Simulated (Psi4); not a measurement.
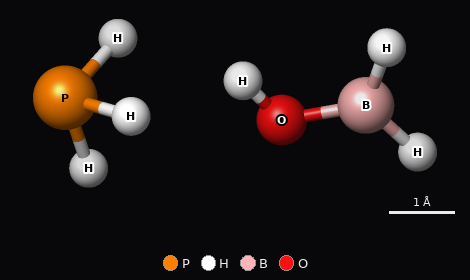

*The structure (ball-and-stick view, seen at a tilt).*

# BPH6O: interaction calculation (part 1 of 2)

- system: BPH6O, SMILES P.BO
- method: PBE/3-21G, RKS, dispersion D2 (Psi4 1.11)

Input (job.in)
```
memory 1.6 GB

molecule {
  0 1
  P      0.345980    -0.326500    -0.332820
  H      0.630880    -0.034000     1.026980
  H     -1.005520    -0.663000    -0.057220
  H      0.028680     1.023500    -0.636920
  --
  0 1
  B     -2.212270     1.356960     3.168020
  O     -1.635520     1.226130     1.956980
  H     -2.691940     2.422260     3.424860
  H     -2.233310     0.435700     3.939360
  H     -1.266190     0.353160     1.800670
  symmetry c1
  no_reorient
  no_com
}

set {
  basis 3-21G
}

energy_value, wavefunction = energy('pbe-d2', bsse_type='nocp', return_wfn=True)
print_variables()
```

Hardware: 1 thread of Intel Xeon (Emerald Rapids), 144 GiB of memory available, shared host.

Command:
```bash
psi4 job.in job.out -n 1
```

What the program printed
```
Psi4 1.11 release

  //>>>>>>>>>>>>>>>>>>>>>>>>>>>>>>>>>>>//
  //   ManyBody Setup: N-Body Levels 2 //
  //<<<<<<<<<<<<<<<<<<<<<<<<<<<<<<<<<<<//

    Model chemistry "(auto)" (§A):          3
        Number of 1-body computations:      2 (nocp: 2, cp: 0, vmfc_compute: 0)
        Number of 2-body computations:      1 (nocp: 1, cp: 0, vmfc_compute: 0)

    -----------------------------------------------------------------------
                               Psi4 1.11 release

    h
    h
    h

    -----------------------------------------------------------------------

    Memory:     1.5 GiB
    Threads:    1
                ecpint, einsums, f̶o̶r̶t̶e̶, gauxc, gcp, g̶d̶m̶a̶, geometric, g̶p̶u̶_̶d̶f̶c̶c̶,
                i̶n̶t̶e̶g̶r̶a̶t̶o̶r̶x̶x̶, i̶p̶i̶, libefp, m̶d̶i̶, m̶p̶2̶d̶, m̶r̶c̶c̶, ooo,
                o̶p̶e̶n̶f̶e̶r̶m̶i̶o̶n̶p̶s̶i̶4̶, pcmsolver, p̶s̶i̶4̶f̶o̶c̶k̶c̶i̶, p̶s̶i̶x̶a̶s̶,
                p̶y̶e̶i̶n̶s̶u̶m̶s̶, r̶e̶s̶p̶, s̶i̶m̶i̶n̶t̶, s̶n̶s̶m̶p̶2̶,
                v̶2̶r̶d̶m̶_̶c̶a̶s̶s̶c̶f̶

   => Loading Basis Set <=

    Name: 3-21G
    Role: ORBITAL
    Keyword: BASIS

   => PBE-D2: Empirical Dispersion <=

        s6 =       0.750000
    alpha6 =      20.000000
       sr6 =       1.100000

         ---------------------------------------------------------
                                   SCF
                              RKS Reference
                        1 Threads,   1525 MiB Core
         ---------------------------------------------------------

  ==> Geometry <==

    Molecular point group: c1
    Full point group: C1

    Geometry (in Bohr), charge = 0, multiplicity = 1:

       Center              X                  Y                   Z               Mass
    ------------   -----------------  -----------------  -----------------  -----------------
         P            0.653807444886    -0.616995579962    -0.628938649075    30.973761998420
         H            1.192190418029    -0.064250688266     1.940710936323     1.007825032230
         H           -1.900157413670    -1.252888421179    -0.108130128899     1.007825032230
         H            0.054197345278     1.934134689406    -1.203604363827     1.007825032230

  Running in c1 symmetry.

  Rotational constants: A =      3.93621  B =      1.32792  C =      1.32786 [cm^-1]
  Rotational constants: A = 118004.67342  B =  39810.10663  C =  39808.32858 [MHz]
  Nuclear repulsion =   17.542621841641321

  Charge       = 0
  Multiplicity = 1
  Electrons    = 18
  Nalpha       = 9
  Nbeta        = 9

  ==> Algorithm <==

  SCF Algorithm Type is DF.
  DIIS enabled.
  MOM disabled.
  Fractional occupation disabled.
  Guess Type is SAD.
  Energy threshold   = 1.00e-06
  Density threshold  = 1.00e-06
  Integral threshold = 1.00e-12

  ==> Primary Basis <==

  Basis Set: 3-21G
    Blend: 3-21G
    Number of shells: 13
    Number of basis functions: 19
    Number of Cartesian functions: 19
    Spherical Harmonics?: false
    Max angular momentum: 1

  ==> DFT Potential <==

   => LibXC <=

    Version 7.1.2

   => Composite Functional: PBE-D2 <=

    PBE GGA Exchange-Correlation Functional

    Deriv               =              1
    GGA                 =           TRUE
    Meta                =          FALSE

    Exchange Hybrid     =          FALSE
    MP2 Hybrid          =          FALSE

   => Exchange Functionals <=

    1.0000     XC_GGA_X_PBE

   => Correlation Functionals <=

    1.0000     XC_GGA_C_PBE

   => LibXC Density Thresholds  <==

    XC_GGA_C_PBE:  1.00E-12
    XC_GGA_X_PBE:  1.00E-15

   => Molecular Quadrature <=

    Radial Scheme          =       TREUTLER
    Pruning Scheme         =           NONE
    Nuclear Scheme         =       TREUTLER

    Blocking Scheme        =         OCTREE
    BS radius alpha        =              1
    Pruning alpha          =              1
    Radial Points          =             75
    Spherical Points       =            302
    Total Points           =          87035
    Total Blocks           =            695
    Max Points             =            256
    Max Functions          =             19
    Weights Tolerance      =       1.00E-15

   => Loading Basis Set <=

    Name: (3-21G AUX)
    Role: JKFIT
    Keyword: DF_BASIS_SCF

  ==> Integral Setup <==

  DFHelper Memory: AOs need 0.001 GiB; user supplied 1.073 GiB.
  SCF_SUBTYPE=INCORE selected. In-core MEM_DF algorithm will be used.
  Using in-core AOs.

  ==> MemDFJK: Density-Fitted J/K Matrices <==

    J tasked:                   Yes
    K tasked:                    No
    wK tasked:                   No
    Memory [MiB]:              1099
    Algorithm:                 Core
    Schwarz Cutoff:           1E-12
    Mask sparsity (%):       0.0000
    Fitting Condition:        1E-10

   => Auxiliary Basis Set <=

  Basis Set: (3-21G AUX)
    Blend: DEF2-UNIVERSAL-JKFIT
    Number of shells: 56
    Number of basis functions: 215
    Number of Cartesian functions: 215
    Spherical Harmonics?: false
    Max angular momentum: 4

  Cached 100.0% of DFT collocation blocks in 0.044 [GiB].

  Minimum eigenvalue in the overlap matrix is 2.0464384576E-02.
  Reciprocal condition number of the overlap matrix is 5.8441536965E-03.
    Using symmetric orthogonalization.

  ==> Pre-Iterations <==

  SCF Guess: Superposition of Atomic Densities via on-the-fly atomic UHF (no occupation information).

   -------------------------
    Irrep   Nso     Nmo
   -------------------------
     A         19      19
   -------------------------
    Total      19      19
   -------------------------

  ==> Iterations <==

                           Total Energy        Delta E     RMS |[F,P]|

   @DF-RKS iter SAD:  -340.98924996481111   -3.40989e+02   0.00000e+00
   @DF-RKS iter   1:  -341.15643969147322   -1.67190e-01   1.34101e-02 ADIIS/DIIS
   @DF-RKS iter   2:  -341.14797341771435    8.46627e-03   1.42599e-02 ADIIS/DIIS
   @DF-RKS iter   3:  -341.20036966856424   -5.23963e-02   7.27301e-04 ADIIS/DIIS
   @DF-RKS iter   4:  -341.20056738880260   -1.97720e-04   7.78622e-05 DIIS
   @DF-RKS iter   5:  -341.20056938447749   -1.99567e-06   1.82996e-06 DIIS
   @DF-RKS iter   6:  -341.20056938570787   -1.23038e-09   2.93416e-07 DIIS
  Energy and wave function converged.

  ==> Post-Iterations <==

   Electrons on quadrature grid:
      Ntotal   =   18.0000097754 ; deviation = 9.775e-06

    Orbital Energies [Eh]
    ---------------------

    Doubly Occupied:

       1A    -75.757061     2A     -6.261388     3A     -4.482675
       4A     -4.482675     5A     -4.476437     6A     -0.608476
       7A     -0.356283     8A     -0.356249     9A     -0.232591

    Virtual:

      10A      0.019590    11A      0.019620    12A      0.090461
      13A      0.387483    14A      0.387495    15A      0.418455
      16A      0.525377    17A      0.905590    18A      0.953818
      19A      0.953843

    Final Occupation by Irrep:
              A
    DOCC [     9 ]
    NA   [     9 ]
    NB   [     9 ]

  @DF-RKS Final Energy:  -341.20056938570787

   => Energetics <=

    Nuclear Repulsion Energy =             17.5426218416413207
    One-Electron Energy =                -506.3950717977211298
    Two-Electron Energy =                 171.7412126227991394
    DFT Exchange-Correlation Energy =     -24.0883167037726800
    Empirical Dispersion Energy =          -0.0010153486545116
    VV10 Nonlocal Energy =                  0.0000000000000000
    Total Energy =                       -341.2005693857078654

Computation Completed

Properties will be evaluated at   0.000000,   0.000000,   0.000000 [a0]

Properties computed using the SCF density matrix

 Multipole Moments:

 ------------------------------------------------------------------------------------
     Multipole            Electronic (a.u.)      Nuclear  (a.u.)        Total (a.u.)
 ------------------------------------------------------------------------------------

 L = 1.  Multiply by 2.5417464519 to convert [e a0] to [Debye]
 Dipole X            :         -9.5092671            9.1533420           -0.3559251
 Dipole Y            :          8.9738771           -8.6379381            0.3359390
 Dipole Z            :          9.1474115           -8.8051033            0.3423082
 Magnitude           :                                                    0.5972542

 ------------------------------------------------------------------------------------

	total time  =          1 seconds =       0.02 minutes

    Psi4 run time: 0:00:01.32

    -----------------------------------------------------------------------
                               Psi4 1.11 release

    h
    h
    h

    -----------------------------------------------------------------------

    Memory:     1.5 GiB
    Threads:    1
                ecpint, einsums, f̶o̶r̶t̶e̶, gauxc, gcp, g̶d̶m̶a̶, geometric, g̶p̶u̶_̶d̶f̶c̶c̶,
                i̶n̶t̶e̶g̶r̶a̶t̶o̶r̶x̶x̶, i̶p̶i̶, libefp, m̶d̶i̶, m̶p̶2̶d̶, m̶r̶c̶c̶, ooo,
                o̶p̶e̶n̶f̶e̶r̶m̶i̶o̶n̶p̶s̶i̶4̶, pcmsolver, p̶s̶i̶4̶f̶o̶c̶k̶c̶i̶, p̶s̶i̶x̶a̶s̶,
                p̶y̶e̶i̶n̶s̶u̶m̶s̶, r̶e̶s̶p̶, s̶i̶m̶i̶n̶t̶, s̶n̶s̶m̶p̶2̶,
                v̶2̶r̶d̶m̶_̶c̶a̶s̶s̶c̶f̶

  ==> Geometry <==

    Molecular point group: c1
    Full point group: C1

    Geometry (in Bohr), charge = 0, multiplicity = 1:

       Center              X                  Y                   Z               Mass
    ------------   -----------------  -----------------  -----------------  -----------------
         B           -4.180584415567     2.564282763201     5.986690159973    11.009305360000
         O           -3.090684872709     2.317049894208     3.698156232999    15.994914619570
         H           -5.087029346165     4.577408004651     6.472047418036     1.007825032230
         H           -4.220344253246     0.823353672862     7.444311509584     1.007825032230
         H           -2.392752322793     0.667375678467     3.402773142328     1.007825032230

  Running in c1 symmetry.

  Rotational constants: A =      4.23953  B =      0.04686  C =      0.04637 [cm^-1]
  Rotational constants: A = 127097.76533  B =   1404.75467  C =   1390.15747 [MHz]
  Nuclear repulsion =   30.404740870681284

  Charge       = 0
  Multiplicity = 1
  Electrons    = 16
  Nalpha       = 8
  Nbeta        = 8

  ==> Primary Basis <==

  Basis Set: 3-21G
    Blend: 3-21G
    Number of shells: 16
    Number of basis functions: 24
    Number of Cartesian functions: 24
    Spherical Harmonics?: false
    Max angular momentum: 1

   => Molecular Quadrature <=

    Radial Scheme          =       TREUTLER
    Pruning Scheme         =           NONE
    Nuclear Scheme         =       TREUTLER

    Blocking Scheme        =         OCTREE
    BS radius alpha        =              1
    Pruning alpha          =              1
    Radial Points          =             75
    Spherical Points       =            302
    Total Points           =         108723
    Total Blocks           =            868
    Max Points             =            256
    Max Functions          =             24
    Weights Tolerance      =       1.00E-15

  ==> Integral Setup <==

  DFHelper Memory: AOs need 0.002 GiB; user supplied 1.048 GiB.
  SCF_SUBTYPE=INCORE selected. In-core MEM_DF algorithm will be used.
  Using in-core AOs.

  ==> MemDFJK: Density-Fitted J/K Matrices <==
```

Time and hardware: the Psi4 run behind this (9 atoms in its input) took 8.4 s of wall time on one thread of Intel Xeon Platinum 8559C (Emerald Rapids). The machine was shared with other jobs.
